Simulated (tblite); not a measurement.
## Molecular dynamics of C4H6NO2 (charge −1)

The run: molecular dynamics of C4H6NO2, charge −1, SMILES CC(=O)[O-].CC#N. Method and program: GFN2-xTB Langevin dynamics, gas phase (tblite 0.8.0).

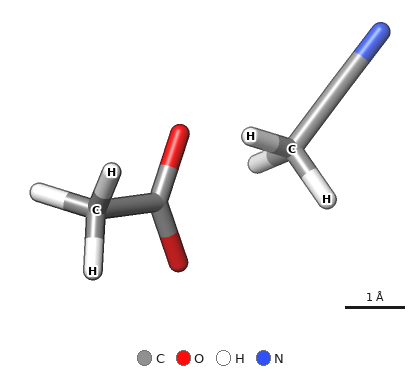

Fig. 1: The structure as given in the input (stick view, seen at a tilt). Bond lengths as drawn: C–C 1.42 to 1.57 Å, C–H 1.09 to 1.12 Å, C–N 1.15 Å and C–O 1.24 to 1.25 Å.

### Summary

| quantity | value |
| --- | --- |
| outcome | finished |
| mean temperature over the second half | 530 K |
| trajectory | 14 frames kept, 975 fs |
| hardware | 1 CPU thread, shared host |
| wall time | 11 s |
| peak memory | 0.26 GiB |

### The input
```
{"job": {"kind": "md", "xc": "GFN2-xTB", "basis": "xTB", "temperature": 500.0, "steps": 2000}, "charge": -1, "multiplicity": 1, "parts": [{"atoms": "0-6", "charge": -1, "multiplicity": 1}, {"atoms": "7-12", "charge": 0, "multiplicity": 1}]}
C     -0.718376     0.147244     0.116543
C      0.780142    -0.293851     0.003558
O      1.619337     0.595702     0.259120
O      0.999929    -1.462596    -0.333587
H     -0.854337     0.772096     0.997467
H     -0.976087     0.731602    -0.766350
H     -1.364979    -0.726645     0.170021
C      4.198824    -0.695891    -0.074123
C      5.335808    -0.030071     0.450960
N      6.267838     0.497375     0.869304
H      4.304730    -0.838417    -1.148720
H      4.064720    -1.663142     0.408033
H      3.267502    -0.104565     0.100820
```

The first line tells a small driver script what to run in tblite; the rest is the geometry in Å.

Run as:
```bash
OMP_NUM_THREADS=1 python <driver script> task.json out
```

### Log
```
t/fs     T/K      E/eV
    0.0   440.7   -622.58054
   75.0   296.1   -622.19867
  150.0   515.8   -622.09781
  225.0   439.1   -621.77396
  300.0   480.7   -621.77426
  375.0   426.4   -621.89993
  450.0   501.7   -622.13062
  525.0   677.5   -622.09748
  600.0   602.6   -621.84543
  675.0   592.3   -621.78905
  750.0   558.9   -622.08264
  825.0   375.0   -621.89130
  900.0   379.5   -621.71180
  975.0   527.7   -621.91646
```

### Trajectory as extended XYZ (Å, eV, eV/Å), 14 frames, from step=0 to step=1950
```
13
Properties=species:S:1:pos:R:3:forces:R:3 step=0 time_fs=0.0 energy=-622.58054 temperature=440.7
C    -2.7895    0.3835    0.0355    0.0040   0.0010  -0.0010
C    -1.2910   -0.0576   -0.0774    0.0040   0.0030   0.0010
O    -0.4518    0.8319    0.1781   -0.0030  -0.0040   0.0000
O    -1.0712   -1.2264   -0.4146   -0.0020   0.0020   0.0040
H    -2.9255    1.0083    0.9165    0.0010  -0.0050   0.0010
H    -3.0472    0.9678   -0.8474   -0.0030   0.0000  -0.0040
H    -3.4361   -0.4904    0.0890   -0.0010   0.0030   0.0010
C     2.1277   -0.4596   -0.1551    0.0000  -0.0010  -0.0010
C     3.2647    0.2062    0.3700   -0.0020  -0.0010   0.0010
N     4.1967    0.7336    0.7883   -0.0020  -0.0020  -0.0020
H     2.2336   -0.6022   -1.2297    0.0040   0.0030  -0.0010
H     1.9936   -1.4269    0.3270   -0.0040   0.0100  -0.0010
H     1.1963    0.1317    0.0198    0.0050  -0.0080   0.0020
13
Properties=species:S:1:pos:R:3:forces:R:3 step=150 time_fs=75.0 energy=-622.19867 temperature=296.1
C    -2.7879    0.4742   -0.1696   -2.1600  -0.1870   0.6160
C    -1.3905   -0.0522   -0.1341    2.4960  -0.8810   0.2950
O    -0.5077    0.7833    0.2080   -0.1920  -0.4700  -0.1850
O    -1.1988   -1.2901   -0.3427   -0.4610   1.7560   0.1380
H    -3.1600    0.2962    0.8773    0.1730   0.6010  -0.6500
H    -2.9883    1.5371   -0.4782    0.5010  -1.0990   0.3170
H    -3.3642   -0.2452   -0.7515   -0.2910   0.3070  -0.3980
C     2.1824   -0.3716    0.2536   -0.5660   0.7420  -0.7010
C     3.3315    0.4005    0.5123    1.4830   0.1810   0.3050
N     4.3164    0.9757    0.7113   -0.9580  -0.3890  -0.1570
H     2.0403   -0.4920   -0.8272   -0.0150   0.2030   0.1380
H     2.1397   -1.3432    0.6707    0.3780  -0.8510   0.6340
H     1.3091    0.1737    0.6462   -0.3880   0.0870  -0.3530
13
Properties=species:S:1:pos:R:3:forces:R:3 step=300 time_fs=150.0 energy=-622.09781 temperature=515.8
C    -2.5589    0.3323   -0.8952   -0.0290  -0.3260  -1.1430
C    -1.3351   -0.2824   -0.2149    2.7080  -0.6470   0.2260
O    -0.4374    0.5233    0.2146   -1.3950  -0.7040  -0.4970
O    -1.2046   -1.5375   -0.2126   -0.6050   1.3530   0.0510
H    -3.2929    0.4997   -0.1563   -1.0290  -0.0110   0.8350
H    -2.3579    1.2997   -1.3434    0.3610   0.1060  -0.0910
H    -2.9486   -0.3455   -1.6842    0.1660   0.2840   0.5420
C     2.5046   -0.0892   -0.0417    0.1030   3.0920   1.0780
C     3.5326    0.8929    0.3949   -2.2570  -2.0410  -0.5920
N     4.2989    1.6334    0.7984    0.7000   0.5870   0.1520
H     2.7532   -0.5107   -0.9624    0.3840  -0.7050  -1.2340
H     2.2420   -0.7694    0.7118    0.5130  -1.2840   1.0370
H     1.4911    0.3917   -0.0921    0.3820   0.2970  -0.3640
13
Properties=species:S:1:pos:R:3:forces:R:3 step=450 time_fs=225.0 energy=-621.77396 temperature=439.1
C    -2.3875    0.3838   -1.4415    1.9700   0.8210   0.0900
C    -1.2956   -0.0652   -0.4032   -0.3430  -1.6900  -0.0920
O    -0.5524    0.8229    0.0819   -1.1460  -0.3690  -0.1710
O    -1.2733   -1.3025   -0.2117    0.4720   0.9710   0.2850
H    -3.3073    0.5173   -0.9659   -1.6270  -0.7110   0.5310
H    -2.0823    1.4050   -1.5961    0.2030   0.5180  -1.0940
H    -2.3472   -0.2656   -2.3257   -0.3260   0.4400   0.4580
C     2.0666    0.6098   -0.1498    0.0060  -3.0860  -1.4070
C     3.1682    1.1902    0.4562   -1.3470   0.6070  -0.3950
N     4.0913    1.7517    0.8084    1.7120   0.7770   0.9310
H     2.0001    0.8480   -1.2248    0.3150   0.2480   0.3110
H     2.3564   -0.4861   -0.1084   -0.3160   0.4980  -0.2320
H     0.9848    0.5183    0.1269    0.4280   0.9760   0.7860
13
Properties=species:S:1:pos:R:3:forces:R:3 step=600 time_fs=300.0 energy=-621.77426 temperature=480.7
C    -2.8419    0.4477   -1.3034    0.5500   0.6060   3.4480
C    -1.5068    0.1833   -0.3984   -1.1960  -0.9900   0.8010
O    -0.8143    1.1229    0.0236    0.1080   0.0630  -0.7060
O    -1.4371   -1.0258   -0.0887    0.5840   0.7130  -0.3620
H    -3.6004   -0.0518   -0.5959    0.6500   1.0510  -1.5190
H    -2.9842    1.5266   -1.4755   -0.2460  -0.7220  -0.0540
H    -2.6125   -0.1404   -2.1223   -0.2610  -0.7650  -1.7380
C     2.1635    0.9981   -0.3877   -2.7590  -1.6040  -3.1790
C     2.9557    1.5492    0.5409    2.9970   2.1410   3.4230
N     3.7494    1.9922    1.2652   -1.0180  -0.4530  -0.7460
H     2.3656    1.4802   -1.3826   -0.1880  -0.6650   0.6690
H     2.2983   -0.0789   -0.3719    0.6320  -0.3660  -0.4930
H     1.0459    0.9525   -0.2545    0.1470   0.9920   0.4560
13
Properties=species:S:1:pos:R:3:forces:R:3 step=750 time_fs=375.0 energy=-621.89993 temperature=426.4
C    -2.7499    0.0887   -1.0967    3.4490   0.8230  -0.5280
C    -1.3203    0.2526   -0.2337   -2.0140  -1.9870  -0.0120
O    -0.6545    1.2678   -0.3687    0.3150   0.4520  -0.0560
O    -1.1340   -0.8345    0.3444    0.7720   1.0490   0.0990
H    -3.3313   -0.6005   -0.5742   -0.7880  -1.0090   0.3200
H    -3.2455    0.9807   -1.3686   -0.5230   0.9180  -0.1060
H    -2.1809   -0.2908   -1.9734   -1.1670  -0.2620   0.1390
C     2.3213    1.1884   -0.6469    0.2640   1.1890  -0.3770
C     2.7681    1.7410    0.6039   -0.5610  -0.9880  -1.9620
N     3.1873    2.3316    1.4760    0.6060   0.6700   1.5180
H     2.6679    1.9015   -1.4266    0.0200  -0.4280   0.2640
H     2.6217    0.1911   -0.8989    0.3970  -0.3940   0.2760
H     1.2399    1.2224   -0.7049   -0.7700  -0.0330   0.4230
13
Properties=species:S:1:pos:R:3:forces:R:3 step=900 time_fs=450.0 energy=-622.13062 temperature=501.7
C    -2.7158    0.2787   -0.7716    1.2160  -0.3390  -1.2980
C    -1.1972    0.4825   -0.2464   -1.5240   0.2280  -2.1660
O    -0.6032    1.4360   -0.7628   -0.1220   0.9930  -0.0610
O    -0.7715   -0.4239    0.4167    0.7670  -1.3120   1.6080
H    -3.3586    0.3294    0.0541   -0.9810   0.1630   0.9710
H    -2.9995    0.9901   -1.5766    0.2250  -0.3570   0.6370
H    -2.7348   -0.7567   -1.1806   -0.1030   0.6560   0.2020
C     2.1404    1.2927   -0.7109   -0.2810  -0.9840   1.3680
C     2.7830    1.8037    0.4630   -0.9670  -0.2800  -2.0800
N     3.3376    2.4406    1.2269    0.7440   0.4670   1.4050
H     2.4144    1.8316   -1.5529    0.9540   1.2340  -1.5020
H     2.3764    0.2470   -0.8981   -0.1300  -0.1230   0.2910
H     1.0201    1.4333   -0.7129    0.2010  -0.3480   0.6250
13
Properties=species:S:1:pos:R:3:forces:R:3 step=1050 time_fs=525.0 energy=-622.09748 temperature=677.5
C    -3.0253    0.3236    0.1562    0.7440   0.3520  -0.8190
C    -1.4863    0.6235   -0.1622   -1.2480   1.4720  -1.0310
O    -1.3208    1.6679   -0.8447    0.2470  -0.7330   0.4450
O    -0.6430   -0.1584    0.2416    0.6670  -0.7950   0.4270
H    -3.6000    1.2207   -0.0029   -0.2100   0.1820  -0.3360
H    -3.4055   -0.5169   -0.3855   -0.1170  -0.2630  -1.1410
H    -3.1771    0.0001    1.1282    0.1330  -0.2590   2.3750
C     2.0905    1.2372   -0.8082    1.4680  -0.7630  -0.6260
C     2.6070    2.1447    0.1657    1.3810   1.2330   0.7940
N     3.1988    2.8462    0.8815   -1.2470  -1.1700  -1.1220
H     2.6953    1.3042   -1.7713   -0.9240   0.5040   0.8540
H     2.3847    0.2217   -0.4666   -0.7520   0.3430   0.1310
H     1.0191    1.3442   -0.9554   -0.1430  -0.1040   0.0490
13
Properties=species:S:1:pos:R:3:forces:R:3 step=1200 time_fs=600.0 energy=-621.84543 temperature=602.6
C    -3.0606    0.3369    0.3597   -0.3430  -0.5950  -1.5870
C    -1.7221    0.8750   -0.3305   -1.0580   0.0470   1.4810
O    -1.8628    2.0268   -0.7385    0.6850   0.5980  -0.7330
O    -0.7282    0.1484   -0.2612    0.1110  -0.3100  -0.2700
H    -3.3383   -0.5564   -0.3207   -0.1760   1.3480   1.1620
H    -2.9010   -0.0259    1.3699   -0.0300   0.0630  -0.0290
H    -3.7888    1.2019    0.3155    0.5430  -1.3530   0.0790
C     1.5141    1.7377   -0.5880    1.0090  -2.2240   1.1010
C     2.3508    2.6535    0.0222    0.3120   0.4970   1.0020
N     3.1052    3.2664    0.6191    0.7890   0.9960   0.4300
H     1.8536    1.7127   -1.5847   -0.7460  -0.0240  -1.5850
H     1.8836    0.7421   -0.1641   -0.5810   0.7400  -0.3460
H     0.4879    1.7887   -0.2757   -0.5160   0.2160  -0.7050
13
Properties=species:S:1:pos:R:3:forces:R:3 step=1350 time_fs=675.0 energy=-621.78905 temperature=592.3
C    -3.2469    0.4542    0.2446   -1.2240   0.7410   0.8250
C    -1.9418    1.0609   -0.3745    0.0280  -0.5570   0.2390
O    -2.0132    2.2778   -0.4146    0.3900   2.1600  -0.2630
O    -0.9918    0.3691   -0.7779   -0.4310  -0.5940   0.3580
H    -3.1487    0.0370    1.2932    0.0400   0.1560  -1.3440
H    -4.0092    1.3378    0.3166    1.2840  -1.3750  -0.0310
H    -3.6657   -0.2358   -0.4775   -0.0740  -0.5240   0.2780
C     1.1794    2.4531   -0.9610   -0.1180   2.2100   1.7800
C     2.2214    3.1690   -0.2619   -2.5750  -1.1800  -0.5840
N     3.0454    3.6643    0.3324    1.8540   1.1550   1.0560
H     1.7806    1.8276   -1.5199    0.1980  -1.3900  -1.9980
H     0.4902    1.9203   -0.3327    0.1080  -0.8490   0.7050
H     0.4399    3.1522   -1.3468    0.5190   0.0460  -1.0220
13
Properties=species:S:1:pos:R:3:forces:R:3 step=1500 time_fs=750.0 energy=-622.08264 temperature=558.9
C    -3.1420    0.7772    0.2966    0.4900  -0.2760  -2.5170
C    -1.9898    1.6102   -0.4208    1.5370  -2.5350   0.6920
O    -2.1630    2.8099   -0.4176   -0.1310   1.6980  -0.4240
O    -0.9605    0.9582   -0.7903   -1.6270   0.3950   0.2470
H    -3.4351    1.3157    1.1169   -0.3740   1.0670   2.3110
H    -3.9942    0.8618   -0.3799   -0.0520  -0.5220  -0.2350
H    -2.8738   -0.2450    0.5109    0.0080  -0.1540  -0.0320
C     0.8805    2.9732   -1.1942    1.3420   0.8360   1.4480
C     1.8865    3.3660   -0.1932   -1.1430  -1.0790  -1.4820
N     2.6690    3.5845    0.6149    0.2690   0.2650   0.1940
H     1.1763    3.3005   -2.2079   -0.3560  -0.3590   0.6490
H     0.5377    1.9335   -1.0560    0.6170  -0.2590  -0.4530
H    -0.0286    3.4033   -0.8039   -0.5810   0.9230  -0.3970
13
Properties=species:S:1:pos:R:3:forces:R:3 step=1650 time_fs=825.0 energy=-621.89130 temperature=375.0
C    -3.3664    1.1339    0.2531    1.2710   0.8240   2.0210
C    -1.9615    1.6882   -0.2778    0.0320  -1.7530  -0.0580
O    -1.9955    2.8932   -0.4874    0.1290   1.0750  -0.2890
O    -0.9942    0.9108   -0.4140   -0.5300   0.3100   0.1080
H    -3.4427    1.9104    1.1062   -0.6800  -1.4380  -0.9830
H    -4.1075    1.2996   -0.4871   -0.6270   0.2010  -0.4520
H    -3.4312    0.0950    0.6531    0.3110   0.7990  -0.3300
C     0.9187    3.2627   -1.2887   -0.2920   0.8200   2.5220
C     1.7177    3.5296   -0.0839   -1.1240   0.0310  -1.4970
N     2.3359    3.5399    0.8763    0.4750   0.3230   0.5060
H     0.5380    4.1368   -1.8761    0.5590  -0.9690   0.7310
H     1.5413    2.5662   -1.7679    0.4720  -0.7020  -1.4040
H     0.0959    2.6707   -0.7890    0.0050   0.4810  -0.8750
13
Properties=species:S:1:pos:R:3:forces:R:3 step=1800 time_fs=900.0 energy=-621.71180 temperature=379.5
C    -3.3094    1.4210    0.3676   -1.1880   1.5440  -0.6870
C    -1.8075    1.7059   -0.0349   -1.2850   0.4620  -1.0380
O    -1.6579    2.9057   -0.3185    0.8320  -0.0030   0.0310
O    -1.0472    0.7470   -0.0907    0.6190  -0.2470   0.0870
H    -3.2842    1.6333    1.4069   -0.3050   0.3310   1.1260
H    -4.0487    2.1590   -0.1309    1.2910  -0.7670   0.6650
H    -3.7634    0.4709    0.2530    0.1260  -1.2460  -0.3520
C     1.4592    3.6293   -1.3994   -0.3990   1.1400  -1.3860
C     1.7281    3.5072   -0.0393    0.8610  -0.7250   2.2510
N     2.0923    3.1857    1.0034   -0.2080   0.6320  -0.2930
H     0.6372    4.3542   -1.6090    0.7110  -0.4640   0.1270
H     2.4064    3.8639   -1.9332   -0.6900  -0.0150   0.0990
H     1.1034    2.6487   -1.6323   -0.3660  -0.6410  -0.6290
13
Properties=species:S:1:pos:R:3:forces:R:3 step=1950 time_fs=975.0 energy=-621.91646 temperature=527.7
C    -3.1985    1.5329    0.2824    0.0320   0.9700   1.3180
C    -1.6198    1.8349    0.1058   -1.9580   3.0390  -0.1000
O    -1.3903    3.0841    0.0734   -0.1550  -1.3910  -0.0080
O    -0.8483    0.9299   -0.0656    1.1310  -1.7710  -0.2050
H    -3.4577    0.8853    1.1041    0.5810  -0.5350   0.7820
H    -3.6780    2.5070    0.6048    0.3130  -0.8770  -1.0920
H    -3.6601    1.0082   -0.5326   -0.0690   0.5030  -0.9010
C     1.2372    3.2810   -1.3164   -0.2360   0.9020   0.7840
C     1.9099    3.2431   -0.0748    0.1840  -0.3230   1.6850
N     2.4135    3.1691    0.9568    0.0710   0.1950  -0.5620
H     0.2066    2.9796   -1.1564   -0.4830   0.1820   0.3670
H     1.3105    4.3089   -1.6506   -0.1370   0.0100  -0.5710
H     1.7004    2.5536   -1.9000    0.7270  -0.9030  -1.4970
```

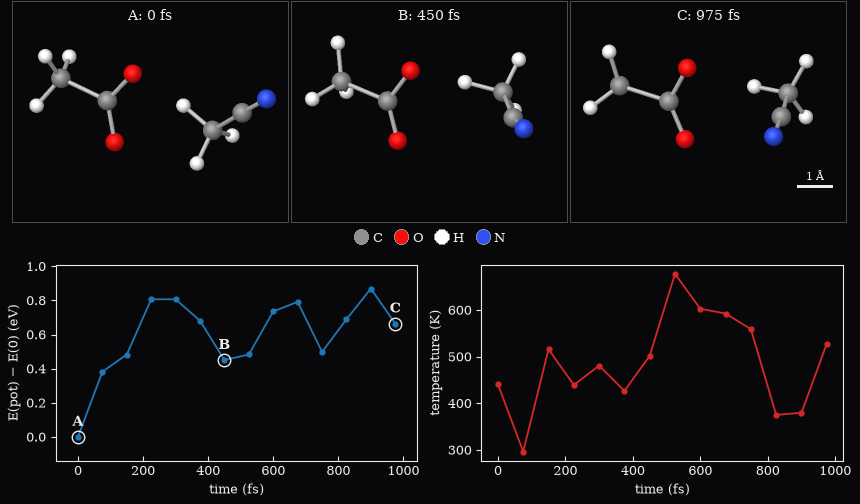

Fig. 2: Frames of the molecular dynamics (ball-and-stick, seen at a tilt) above the curves, on which the letters mark them. The trajectory kept here has 14 frames over 975 fs. The temperature starts at 441 K, ranges from 296 to 678 K and averages 530 K over the second half. The potential energy ends 0.664 eV above its first value. After an unweighted best fit of the last frame on the first, the root-mean-square displacement is 1.15 Å, and H13 has moved furthest (2.16 Å).

Hardware used: one thread of Arm Neoverse V1. The machine was shared with other jobs.
